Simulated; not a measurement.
# Geometry relaxation, with input and output: SnH4 (charge +1)

- system: SnH4, charge +1, multiplicity 2
- method: HF/def2-TZVP, UHF, core potentials def2-TZVP

The geometry was optimised with HF/def2-TZVP. Figures and captions count atoms from 1; the log counts them from 0 in places.

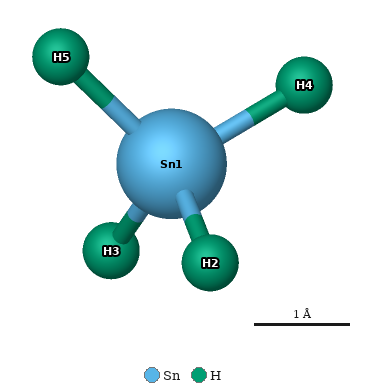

Figure 1. The structure as given in the input (ball-and-stick view, seen at a tilt; atoms are numbered from 1 in the order of the input). Sticks mark near contacts.

Input file:
```yaml
crystal:
  periodic: [false, false, false]
  atoms:
    - {symbol: Sn, position_ang: [0.009956, -0.014754, -0.008309]}
    - {symbol: H, position_ang: [0.834394, -0.869021, 1.215941]}
    - {symbol: H, position_ang: [-1.554979, 0.389347, 0.535709]}
    - {symbol: H, position_ang: [-0.106816, -0.990339, -1.402189]}
    - {symbol: H, position_ang: [0.867245, 1.411167, -0.382552]}
basis:
  gaussian:
    orbitals: def2-TZVP
total_charge: 1
magnetization:
  spin_polarized: true
  initial_magnetization: 1
hamiltonian:
  xc: hf
relax: {}
```

Hardware: 1 thread of Intel Xeon @ 2.90GHz (Ice Lake), 192 GiB of memory available, shared host.

Launch command:
```bash
dft run in.yaml --threads 1 --pin off --max-ram 2610MiB --events-out events.jsonl --progress --plain --runs-dir runs
```

The program's output:
```
The last accepted step is kept in runs//last_step.txt (removed where the run ends without a failure and the disk answers)
Functional definition: HF
  name "HF"
  exchange = exact_x
  correlation = 0
744 factors; integrals over basis functions are off by at most 3.1e-4 eV
mean field evaluation 1: about -5855.8425 eV, gradient 9.6e0 eV
mean field evaluation 2: about -5855.8433 eV, gradient 9.6e0 eV
mean field evaluation 4: about -5856.9282 eV, gradient 2.2e0 eV
mean field evaluation 8: about -5857.0234 eV, gradient 2.2e-1 eV
mean field evaluation 16: about -5857.0343 eV, gradient 4.3e-5 eV
mean field evaluation 32: about -5856.1839 eV, gradient 4.0e0 eV
mean field evaluation 64: about -5857.0343 eV, gradient 3.7e-5 eV
mean field evaluation 96: about -5857.0341 eV, gradient 1.4e-2 eV
mean field evaluation 128: about -5856.8086 eV, gradient 9.0e-1 eV
mean field -5857.03431256 eV, -215.2420409460 hartree, gradient 4.3e-5 eV, S^2 0.762361; 3 other end points of the search recorded, 0 dependent functions left out
the calculation of the forces begins
reference -5857.03431256 eV, -215.2420409460 hartree; 13, 12 occupied and 61, 62 virtual orbitals, 744 factors
relax step   1: F+E_penalty+E_count = -5857.03431256 eV  Δ(F+E_penalty+E_count) = +0.000e0 eV  max|allowed force component| = 5.269e0 eV/Å  Δτ_max = 0.0000 Å  (218 SCF iters, accepted)
these checks for a lower state are left out or cut short: starts, cluster_reference, orbital_swaps, neighbouring_geometries, increment
744 factors; integrals over basis functions are off by at most 3.5e-4 eV
mean field -5858.02198014 eV, -215.2783370603 hartree, gradient 5.8e-5 eV, S^2 0.753891; 1 other end points of the search recorded, 0 dependent functions left out
the calculation of the forces begins
reference -5858.02198014 eV, -215.2783370603 hartree; 13, 12 occupied and 61, 62 virtual orbitals, 744 factors
relax step   2: F+E_penalty+E_count = -5858.02198014 eV  Δ(F+E_penalty+E_count) = -9.877e-1 eV  max|allowed force component| = 2.169e0 eV/Å  Δτ_max = 0.1947 Å  (42 SCF iters, accepted)
these checks for a lower state are left out or cut short: starts, cluster_reference, orbital_swaps, neighbouring_geometries, increment
744 factors; integrals over basis functions are off by at most 5.2e-4 eV
mean field -5858.36846691 eV, -215.2910702142 hartree, gradient 6.5e-5 eV, S^2 0.751378; 0 other end points of the search recorded, 0 dependent functions left out
the calculation of the forces begins
reference -5858.36846691 eV, -215.2910702142 hartree; 13, 12 occupied and 61, 62 virtual orbitals, 744 factors
relax step   3: F+E_penalty+E_count = -5858.36846691 eV  Δ(F+E_penalty+E_count) = -3.465e-1 eV  max|allowed force component| = 4.119e-1 eV/Å  Δτ_max = 0.1962 Å  (33 SCF iters, accepted)
these checks for a lower state are left out or cut short: starts, cluster_reference, orbital_swaps, neighbouring_geometries, increment
744 factors; integrals over basis functions are off by at most 5.1e-4 eV
mean field -5858.39187476 eV, -215.2919304366 hartree, gradient 6.1e-5 eV, S^2 0.750927; 0 other end points of the search recorded, 0 dependent functions left out
the calculation of the forces begins
reference -5858.39187476 eV, -215.2919304366 hartree; 13, 12 occupied and 61, 62 virtual orbitals, 744 factors
relax step   4: F+E_penalty+E_count = -5858.39187476 eV  Δ(F+E_penalty+E_count) = -2.341e-2 eV  max|allowed force component| = 1.260e-1 eV/Å  Δτ_max = 0.0532 Å  (27 SCF iters, accepted)
these checks for a lower state are left out or cut short: starts, cluster_reference, orbital_swaps, neighbouring_geometries, increment
744 factors; integrals over basis functions are off by at most 5.0e-4 eV
mean field evaluation 160: about -5858.3996 eV, gradient 8.7e-3 eV
mean field -5858.39927579 eV, -215.2922024198 hartree, gradient 6.5e-5 eV, S^2 0.750623; 0 other end points of the search recorded, 0 dependent functions left out
the calculation of the forces begins
reference -5858.39927579 eV, -215.2922024198 hartree; 13, 12 occupied and 61, 62 virtual orbitals, 744 factors
relax step   5: F+E_penalty+E_count = -5858.39927579 eV  Δ(F+E_penalty+E_count) = -7.401e-3 eV  max|allowed force component| = 2.615e-2 eV/Å  Δτ_max = 0.0715 Å  (26 SCF iters, accepted)
these checks for a lower state are left out or cut short: starts, cluster_reference, orbital_swaps, neighbouring_geometries, increment
744 factors; integrals over basis functions are off by at most 4.9e-4 eV
mean field -5858.39970110 eV, -215.2922180495 hartree, gradient 6.2e-5 eV, S^2 0.750554; 0 other end points of the search recorded, 0 dependent functions left out
the calculation of the forces begins
reference -5858.39970110 eV, -215.2922180495 hartree; 13, 12 occupied and 61, 62 virtual orbitals, 744 factors
relax step   6: F+E_penalty+E_count = -5858.39970110 eV  Δ(F+E_penalty+E_count) = -4.253e-4 eV  max|allowed force component| = 4.096e-3 eV/Å  Δτ_max = 0.0211 Å  (26 SCF iters, accepted)
```

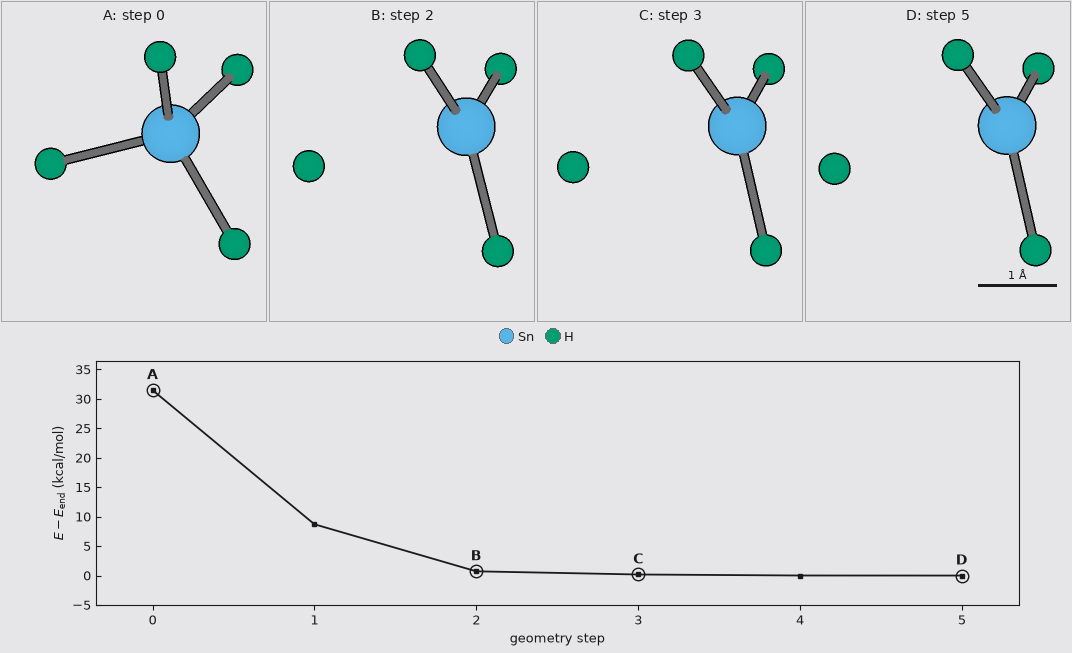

Figure 2. Frames of the relaxation (ball-and-stick view, seen at a tilt) above the curves, on which the letters mark them (the first geometry is step 0 here and step 1 in the log).

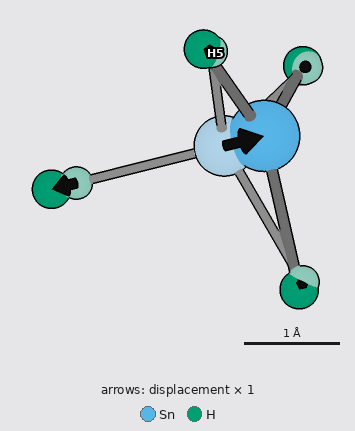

Figure 3. Start (faint) and end (solid) with the displacements as black arrows, at true length (ball-and-stick view, seen at a tilt). The two geometries are laid on each other by the best rigid fit. Sn1 moves most after the best rigid fit: 0.46 Å. By element the largest moves are Sn 0.46 Å, H 0.29 Å. Among the contacts that change: Sn1–H3 1.705 → 2.452 Å, Sn1–H2 1.705 → 1.678 Å. Bonds break: Sn1–H3 (1.71 → 2.45 Å). Among the angles that change: H2–Sn1–H4 109.5° → 119.9°. Over 5 geometry steps the energy falls by 31.5 kcal/mol. The largest force component goes from 5.3 to 0.0041 eV/Å. (Atoms are counted from 1 in the order of the input.)

```
744 factors; integrals over basis functions are off by at most 4.9e-4 eV
mean field -5858.39970110 eV, -215.2922180495 hartree, gradient 6.2e-5 eV, S^2 0.750554; 1 other end points of the search recorded, 0 dependent functions left out
the calculation of the forces begins
reference -5858.39970110 eV, -215.2922180495 hartree; 13, 12 occupied and 61, 62 virtual orbitals, 744 factors
Total energy: -5858.39970110 eV, -215.2922180495 hartree
Atom 0 at     0.432884    -0.123882    -0.155276 Å, force     0.004096    -0.000958    -0.001369 eV/Å
Atom 1 at     0.793991    -0.886283     1.295326 Å, force     0.000177    -0.000643     0.001383 eV/Å
Atom 2 at    -1.817422     0.456955     0.626867 Å, force    -0.003706     0.000962     0.001291 eV/Å
Atom 3 at    -0.188015    -1.012798    -1.435979 Å, force    -0.000749    -0.000807    -0.001179 eV/Å
Atom 4 at     0.828363     1.492409    -0.372338 Å, force     0.000183     0.001445    -0.000126 eV/Å
Dipole moment:    -0.175003     0.045172     0.060827 e Å
```

Trajectory as extended XYZ (Å, eV, eV/Å), 6 frames, from step=1 to step=6:
```
5
Properties=species:S:1:pos:R:3:forces:R:3 step=1 energy=-5857.03431
Sn    0.0100   -0.0148   -0.0083    5.2689  -1.3613  -1.8320
H     0.8344   -0.8690    1.2159   -0.7529   0.1491   0.3681
H    -1.5550    0.3893    0.5357   -2.9465   0.7612   1.0245
H    -0.1068   -0.9903   -1.4022   -0.8189   0.1409   0.1840
H     0.8672    1.4112   -0.3826   -0.7506   0.3101   0.2554
5
Properties=species:S:1:pos:R:3:forces:R:3 step=2 energy=-5858.02198
Sn    0.1886   -0.0609   -0.0704    2.1691  -0.5589  -0.7534
H     0.8023   -0.8749    1.2604   -0.3488   0.0068   0.3173
H    -1.6172    0.4054    0.5573   -1.0043   0.2594   0.3491
H    -0.1597   -0.9989   -1.4154   -0.4711  -0.0092  -0.0230
H     0.8358    1.4556   -0.3733   -0.3448   0.3020   0.1099
5
Properties=species:S:1:pos:R:3:forces:R:3 step=3 energy=-5858.36847
Sn    0.3686   -0.1073   -0.1330    0.4119  -0.1073  -0.1436
H     0.7720   -0.8830    1.3087   -0.0725   0.0642  -0.0820
H    -1.6836    0.4225    0.5804   -0.2592   0.0669   0.0901
H    -0.2135   -1.0100   -1.4325   -0.0055   0.0732   0.1042
H     0.8064    1.5042   -0.3650   -0.0747  -0.0970   0.0313
5
Properties=species:S:1:pos:R:3:forces:R:3 step=4 energy=-5858.39188
Sn    0.4079   -0.1174   -0.1466    0.1041  -0.0267  -0.0361
H     0.7737   -0.8804    1.3009    0.0130  -0.0154   0.0238
H    -1.7324    0.4350    0.5973   -0.1260   0.0325   0.0438
H    -0.2074   -1.0068   -1.4278   -0.0047  -0.0177  -0.0254
H     0.8080    1.4960   -0.3652    0.0136   0.0273  -0.0061
5
Properties=species:S:1:pos:R:3:forces:R:3 step=5 energy=-5858.39928
Sn    0.4279   -0.1226   -0.1535    0.0175  -0.0046  -0.0061
H     0.7892   -0.8850    1.2970    0.0034  -0.0021   0.0016
H    -1.7981    0.4520    0.6201   -0.0262   0.0068   0.0091
H    -0.1928   -1.0115   -1.4343    0.0017  -0.0023  -0.0032
H     0.8236    1.4936   -0.3707    0.0035   0.0022  -0.0014
5
Properties=species:S:1:pos:R:3:forces:R:3 step=6 energy=-5858.39970
Sn    0.4329   -0.1239   -0.1553    0.0041  -0.0010  -0.0014
H     0.7940   -0.8863    1.2953    0.0002  -0.0006   0.0014
H    -1.8174    0.4570    0.6269   -0.0037   0.0010   0.0013
H    -0.1880   -1.0128   -1.4360   -0.0007  -0.0008  -0.0012
H     0.8284    1.4924   -0.3723    0.0002   0.0014  -0.0001
```

Results in brief:

| quantity | value |
| --- | --- |
| outcome | converged |
| total energy | −215.292218 hartree |
| basis functions | 74 |
| largest force | 0.004 eV/Å |
| ⟨S²⟩ | 0.751 |
| SCF solution under orbital rotations | stable |
| wall time | 17 s |
| peak memory | 0.15 GiB |
